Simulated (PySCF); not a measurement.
```yaml
atoms:
  - { symbol: N, position_ang: [-0.2320, 0.1094, -0.0961] }
  - { symbol: H, position_ang: [0.3618, -0.1558, -0.8722] }
  - { symbol: H, position_ang: [0.3013, 0.7472, 0.4819] }
  - { symbol: H, position_ang: [-0.3931, -0.7257, 0.4534] }
```

Geometry: PBE0-D3(BJ)/def2-TZVP.

These are results of PySCF 2.14.0, PBE0/pcSseg-2, SCF density, gas phase, non-relativistic, not measurements.

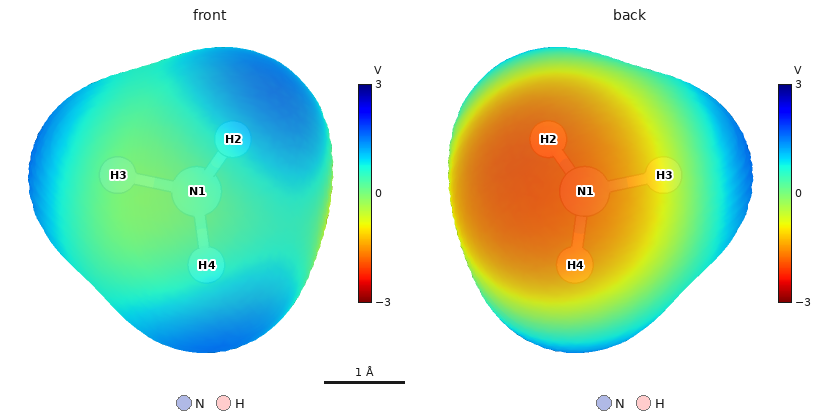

NH3 (SMILES N). The molecular electrostatic potential painted on the density surface at 0.002 e/bohr³, seen from the front and from behind; red is negative and blue positive.

Where is the surface potential most negative and most positive?

Answer. The most negative region (about −2.0 V) lies over N1, the most positive (about +1.6 V) over H2, H3 and H4. N1 is a likely acceptor of a hydrogen bond.

How polar is the molecule by this calculation?

Answer. Its dipole moment is 1.62 D.

Timing: the PBE0/pcSseg-2 NMR shielding run behind this (4 atoms in its input) needed 1.9 s on one thread of Arm Neoverse V1, with a peak memory of 0.32 GiB. The host was shared, so the time is rough.
